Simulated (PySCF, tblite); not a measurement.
**CH8Ge3O3, a small molecule taken as a stand-in for a surface group (Ge site with back bonds [GeH3], O[GeH3], O): infrared bands and NMR shifts**

What infrared bands and NMR shifts should one expect for `O=[CH][Ge]([OH])([GeH3])[O][GeH3]`?

Computed with tblite 0.8.0 and PySCF 2.14.0; each step states its level. No surroundings beyond the atoms listed, unless a continuum is named. Atoms count from 0, parts from 1.

### Step 1. The system as given

15 atoms, charge 0, multiplicity 1; geometry: distance geometry start.

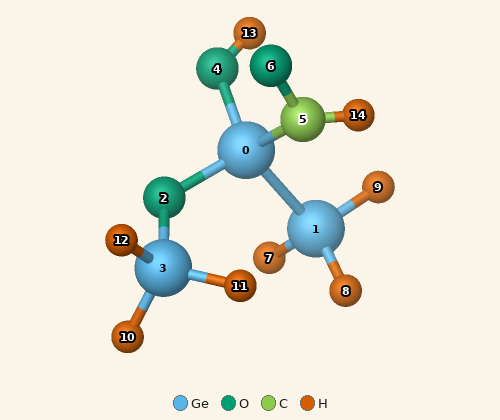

The starting geometry (germanium blue, oxygen teal, carbon green, hydrogen orange), atoms numbered.

### Step 2. Relaxing the cluster with GFN2-xTB

What the job is given:

```
{"job": {"kind": "relax", "xc": "GFN2-xTB", "basis": "xTB"}, "charge": 0, "multiplicity": 1}
Ge    -0.747609    -0.371939    -1.778584
Ge     0.947879    -1.869523    -2.497735
O     -1.374751    -0.875313    -0.115073
Ge    -0.467358    -0.641178     1.478029
O     -2.176015    -0.401573    -2.999165
C     -0.036717     1.424873    -1.656180
O     -0.981048     2.430626    -1.402664
H      0.423362    -3.282150    -2.467726
H      2.156076    -1.752995    -1.601872
H      1.350867    -1.537314    -3.915781
H     -0.327328    -1.956087     2.218471
H      0.922166    -0.072163     1.222073
H     -1.229275     0.339362     2.356270
H     -2.124595    -0.125776    -3.915773
H      0.714713     1.632315    -2.348288
```

With the program's defaults for keys left out, this is: GFN2-xTB geometry optimisation, gas phase.

Command:

```console
OMP_NUM_THREADS=1 python cluster_run.py task.json out
```

This one command runs all jobs of the session in turn.

Output:

```text
step      E/eV     max force
  0    -657.31788    9.336
  1    -658.47471    4.032
  2    -658.60783    2.465
  3    -658.72971    1.756
  4    -658.92023    0.669
  5    -658.94784    0.696
  6    -659.01493    0.597
  7    -659.03679    0.594
  8    -659.07993    0.505
  9    -659.10504    0.391
 10    -659.12040    0.281
 11    -659.12747    0.288
 12    -659.13685    0.364
 13    -659.14668    0.375
 14    -659.15599    0.311
 15    -659.16408    0.221
 16    -659.17120    0.194
 17    -659.17695    0.174
 18    -659.18119    0.170
 19    -659.18411    0.148
 20    -659.18654    0.140
 21    -659.18916    0.147
 22    -659.19221    0.164
 23    -659.19556    0.206
 24    -659.19835    0.152
 25    -659.19993    0.076
 26    -659.20073    0.070
 27    -659.20144    0.087
 28    -659.20236    0.110
 29    -659.20351    0.099
 30    -659.20477    0.110
 31    -659.20590    0.093
 32    -659.20680    0.080
 33    -659.20743    0.069
 34    -659.20788    0.057
 35    -659.20845    0.080
 36    -659.20927    0.111
 37    -659.21041    0.110
 38    -659.21153    0.101
 39    -659.21225    0.068
 40    -659.21265    0.065
 41    -659.21301    0.059
 42    -659.21349    0.057
 43    -659.21422    0.064
 44    -659.21498    0.095
 45    -659.21579    0.126
 46    -659.21666    0.119
 47    -659.21753    0.079
 48    -659.21831    0.071
 49    -659.21916    0.093
 50    -659.22037    0.154
 51    -659.22232    0.206
 52    -659.22481    0.236
 53    -659.22843    0.237
 54    -659.23100    0.276
 55    -659.23291    0.142
 56    -659.23540    0.348
 57    -659.24008    0.267
 58    -659.25124    0.325
 59    -659.25435    0.684
 60    -659.24859    0.778
 61    -659.25889    0.401
 62    -659.26215    0.292
 63    -659.26526    0.194
 64    -659.26718    0.627
 65    -659.27201    0.182
 66    -659.27568    0.107
 67    -659.28126    0.179
 68    -659.28392    0.280
 69    -659.28749    0.261
 70    -659.29156    0.297
 71    -659.29337    0.514
 72    -659.29861    0.196
 73    -659.30165    0.110
 74    -659.30676    0.142
 75    -659.30887    0.129
 76    -659.31249    0.164
 77    -659.31527    0.155
 78    -659.31840    0.132
 79    -659.32269    0.177
 80    -659.32754    0.220
 81    -659.33215    0.159
 82    -659.33543    0.175
 83    -659.33892    0.142
 84    -659.34200    0.191
 85    -659.34675    0.205
 86    -659.35229    0.241
 87    -659.36069    0.276
 88    -659.36885    0.379
 89    -659.37319    0.489
 90    -659.38263    0.188
 91    -659.38549    0.225
 92    -659.38993    0.229
 93    -659.39339    0.247
 94    -659.39832    0.264
 95    -659.40381    0.270
 96    -659.41007    0.257
 97    -659.41601    0.198
 98    -659.42132    0.249
 99    -659.42538    0.252
100    -659.42897    0.251
101    -659.43245    0.168
102    -659.43575    0.126
103    -659.43864    0.132
104    -659.44123    0.148
105    -659.44335    0.231
106    -659.44512    0.164
107    -659.44631    0.185
108    -659.44724    0.125
109    -659.44808    0.108
110    -659.44928    0.100
111    -659.45074    0.109
112    -659.45321    0.158
113    -659.45662    0.258
114    -659.46108    0.300
115    -659.46799    0.276
116    -659.47585    0.368
117    -659.45995    1.332
118    -659.48364    0.718
119    -659.48650    0.269
120    -659.49680    0.160
121    -659.50314    0.520
122    -659.50950    0.310
123    -659.52184    0.322
124    -659.52648    0.274
125    -659.53203    0.432
126    -659.53791    0.184
127    -659.54303    0.276
128    -659.54994    0.303
129    -659.55535    0.254
130    -659.56164    0.250
131    -659.56577    0.156
132    -659.56645    0.672
133    -659.57331    0.186
134    -659.57680    0.165
135    -659.58302    0.502
136    -659.58605    0.128
137    -659.58779    0.095
138    -659.58920    0.195
139    -659.58976    0.053
140    -659.59014    0.040
141    -659.59101    0.050
142    -659.59142    0.053
143    -659.59205    0.059
144    -659.59264    0.054
145    -659.59321    0.048
146    -659.59366    0.057
147    -659.59412    0.051
148    -659.59460    0.054
149    -659.59503    0.048
150    -659.59540    0.045
151    -659.59574    0.072
152    -659.59611    0.077
153    -659.59652    0.081
154    -659.59694    0.049
155    -659.59731    0.044
156    -659.59763    0.046
157    -659.59790    0.055
158    -659.59813    0.038
159    -659.59830    0.028
160    -659.59842    0.025
161    -659.59853    0.031
162    -659.59868    0.035
163    -659.59883    0.037
164    -659.59895    0.030
165    -659.59902    0.019
166    -659.59906    0.014
167    -659.59910    0.016
168    -659.59914    0.018
169    -659.59918    0.017
170    -659.59921    0.015
171    -659.59925    0.017
172    -659.59929    0.019
173    -659.59936    0.024
174    -659.59945    0.026
175    -659.59955    0.030
176    -659.59968    0.026
177    -659.59980    0.024
178    -659.59991    0.028
179    -659.60002    0.035
180    -659.60013    0.037
181    -659.60023    0.026
182    -659.60032    0.022
183    -659.60038    0.019
184    -659.60043    0.019
185    -659.60047    0.016
186    -659.60050    0.018
187    -659.60054    0.018
188    -659.60057    0.017
189    -659.60060    0.018
190    -659.60063    0.012
191    -659.60064    0.014
192    -659.60066    0.011
193    -659.60068    0.014
194    -659.60069    0.013
195    -659.60070    0.010
196    -659.60071    0.009
197    -659.60072    0.008
198    -659.60073    0.008
```

Wall time 8.3 s (1 thread of Intel Xeon 6975P-C, shared host).

Step by step:

```
step  energy from step 0 (eV)  largest force (eV/Å)
   0                   0.0000                9.3358
   8                  -1.7621                0.5050
  16                  -1.8533                0.1945
  24                  -1.8805                0.1522
  32                  -1.8889                0.0803
  40                  -1.8948                0.0658
  48                  -1.9004                0.0712
  56                  -1.9175                0.3476
  64                  -1.9493                0.6275
  72                  -1.9807                0.1957
  80                  -2.0097                0.2195
  88                  -2.0510                0.3783
  96                  -2.0922                0.2573
 104                  -2.1234                0.1475
 112                  -2.1353                0.1582
 120                  -2.1789                0.1607
 128                  -2.2321                0.3031
 136                  -2.2682                0.1282
 144                  -2.2748                0.0535
 152                  -2.2782                0.0771
 160                  -2.2805                0.0248
 168                  -2.2813                0.0173
 176                  -2.2818                0.0262
 184                  -2.2826                0.0194
 192                  -2.2828                0.0114
 198                  -2.2829                0.0071
```

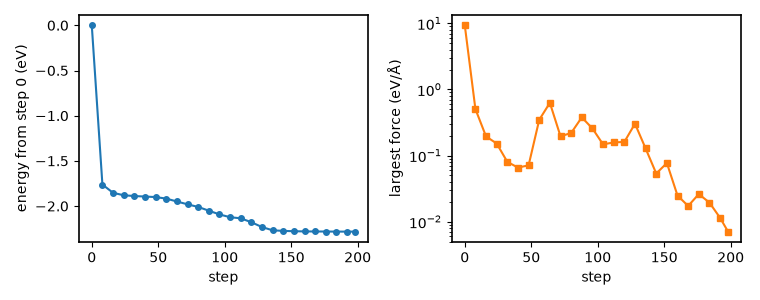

Energy and force, step by step.

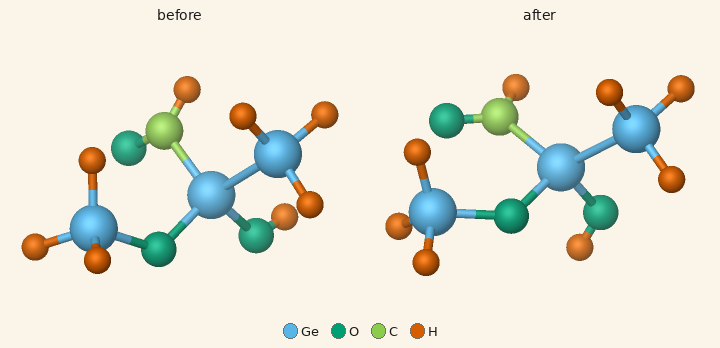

Before and after, at one scale.

Distances of close pairs at the start and the end, largest changes first:

```
   bond  before (Å)  after (Å)  change (Å)
  C5–O6       1.403      1.197      -0.206
 Ge0–O4       1.879      1.759      -0.120
 Ge0–C5       1.936      2.056      +0.119
 Ge0–O2       1.848      1.760      -0.088
 O2–Ge3       1.848      1.762      -0.086
 C5–H14       1.042      1.106      +0.064
Ge0–Ge1       2.374      2.409      +0.035
Ge3–H11       1.523      1.496      -0.027
```

### Step 3. Harmonic vibrations: GFN2-xTB

What the job is given:

```
{"job": {"kind": "ir", "xc": "GFN2-xTB", "basis": "xTB"}, "charge": 0, "multiplicity": 1}
Ge    -0.211027    -0.027973    -0.735510
Ge     1.385028    -1.583710    -1.649323
O     -0.696827    -0.548052     0.873681
Ge    -0.527236     0.207175     2.456393
O     -1.638277    -0.163310    -1.754044
C      0.098833     1.973070    -0.381057
O      0.115278     2.383481     0.743180
H      0.820550    -2.969773    -1.722992
H      2.647460    -1.666837    -0.839949
H      1.799478    -1.206479    -3.040691
H     -0.927865    -0.942696     3.339883
H      0.900583     0.592516     2.681007
H     -1.497891     1.338449     2.583799
H     -2.481697    -0.049352    -1.316545
H      0.213610     2.663492    -1.237832
```

With the program's defaults for keys left out, this is: GFN2-xTB harmonic vibrations, gas phase.

Output:

```text
mode    cm-1     km/mol
  1     -14.3      0.01
  2      33.5      0.17
  3      51.7      0.79
  4      88.6      1.75
  5     109.2      6.33
  6     119.1      9.35
  7     149.2     25.66
  8     155.9      8.30
  9     169.2     14.76
 10     235.6     10.03
 11     246.9     76.28
 12     284.0      1.90
 13     335.4     40.51
 14     376.4     52.12
 15     397.6     15.57
 16     403.0     20.49
 17     519.8     46.60
 18     544.6    119.44
 19     578.2    115.52
 20     591.1    300.25
 21     629.4    523.63
 22     699.4    290.98
 23     742.9    521.49
 24     760.9     73.33
 25     786.4    111.36
 26     799.0    142.25
 27     837.5     77.85
 28     838.7    162.13
 29     842.8    202.83
 30    1276.4     70.47
 31    1754.4    294.94
 32    1923.4     96.93
 33    1930.4     91.90
 34    2001.9    395.27
 35    2021.1    303.81
 36    2032.5    699.79
 37    2033.9    486.45
 38    2725.2    148.02
 39    3615.5     23.86
```

It took 0.65 s on 1 thread of Intel Xeon 6975P-C, shared host.

The strongest bands and the atoms that carry them:

```
cm⁻¹  km/mol                                  atoms
 629   523.6  O2 37 %, H11 25 %, H12 16 %, H10 12 %
 743   521.5    H7 23 %, H8 23 %, H9 23 %, H13 15 %
2002   395.3           H10 45 %, H12 29 %, H11 23 %
2021   303.8              H8 49 %, H9 23 %, H7 13 %
2032   699.8            H11 44 %, H12 35 %, H7 10 %
2034   486.4                       H7 47 %, H9 45 %
```

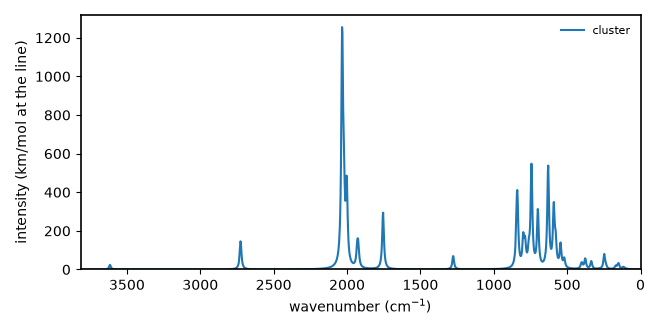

Infrared spectrum, unscaled, lines 14 cm⁻¹ wide.

(Continued in part 2 of 2.)
